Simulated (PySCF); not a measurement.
# C3H9NSi: what the fields show

```xyz
14

C    -2.2827    0.0643    0.3754
N    -1.1013   -0.5636   -0.1715
Si    0.2809    0.3383   -0.6454
C     1.6482    0.5016    0.6320
C     1.9092   -0.5673   -0.4465
H    -2.9301    0.4973   -0.3964
H    -2.8640   -0.6663    0.9409
H    -1.9758    0.8618    1.0484
H    -1.3417   -1.3713   -0.7283
H     0.1612    1.3750   -1.6634
H     2.3157    1.3513    0.6163
H     1.5150    0.1231    1.6356
H     1.9404   -1.5888   -0.0972
H     2.7246   -0.3559   -1.1221
```

Geometry: GFN2-xTB.

Level of theory: wB97X-D/def2-SVPD, SCF density, gas phase in PySCF.

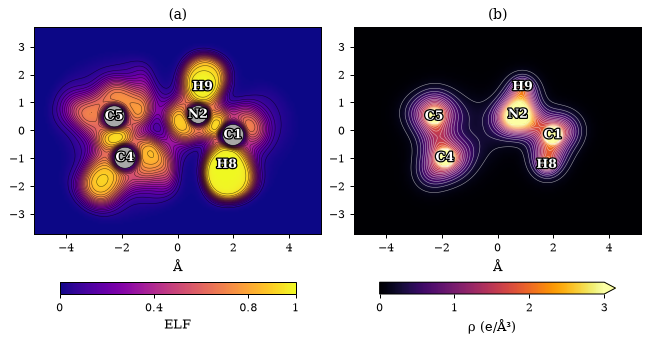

Figure 1. (a) electron localisation function; (b) total electron density on the plane of atoms N2, C1 and H8. Grey discs cover the atomic cores in the ELF map.

Describe what can be read from this map.

Answer. The section cuts through C, N and H sites. C–N (1.45 Å): the density is about 1.9 e/Å³ at the midpoint; the ELF peaks at about 0.95 between the atoms, as expected for a covalent bond. C–C (1.54 Å): ρ at the midpoint is about 1.5 e/Å³; the ELF peaks at about 0.90 between the atoms; a covalent bond. N–H (1.01 Å): ρ at the midpoint is about 2.8 e/Å³; the ELF climbs to about 1 towards the hydrogen, as it does in any bond to H; an ordinary covalent bond to hydrogen. C–H (1.09 Å): ρ at the midpoint is about 2 e/Å³; the ELF climbs to about 1 towards the hydrogen (an ordinary covalent bond to hydrogen).

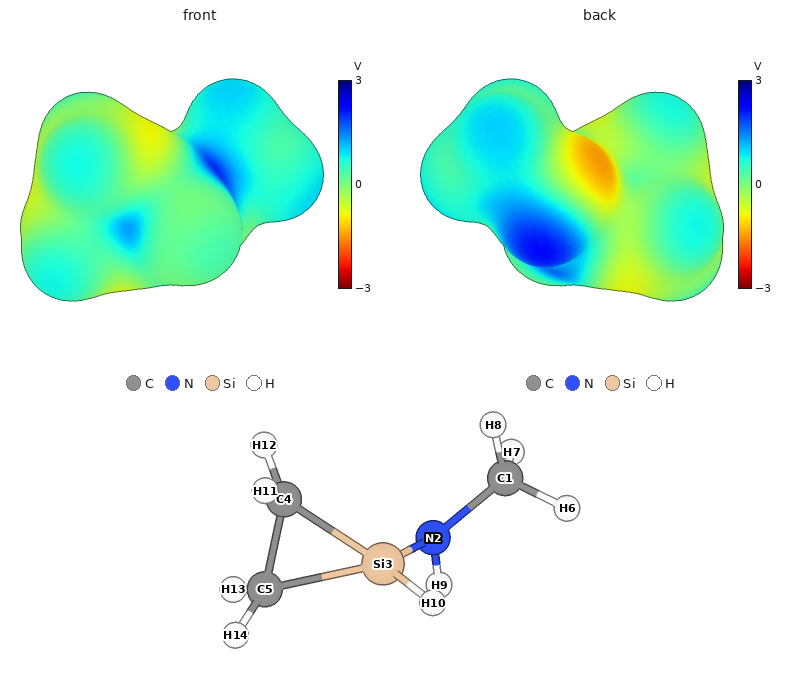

Figure 2. The electrostatic potential painted on the density surface at 0.004 e/bohr³, seen from the front and from behind; red is negative and blue positive. The bare structure is drawn below in the same view.

Which sites attract a positive test charge, and which a negative one?

Answer. A positive charge is drawn to the negative regions and a negative charge to the positive ones. The most negative region (about −1.4 V) lies over N2, the most positive (about +2.2 V) over H9. N2 is a likely acceptor of a hydrogen bond.

The TDDFT wB97X-D/def2-SVPD run behind this (14 atoms in its input) took 34 s of wall time on one thread of Arm Neoverse V1, with a peak memory of 0.79 GiB. The host was shared with other jobs.
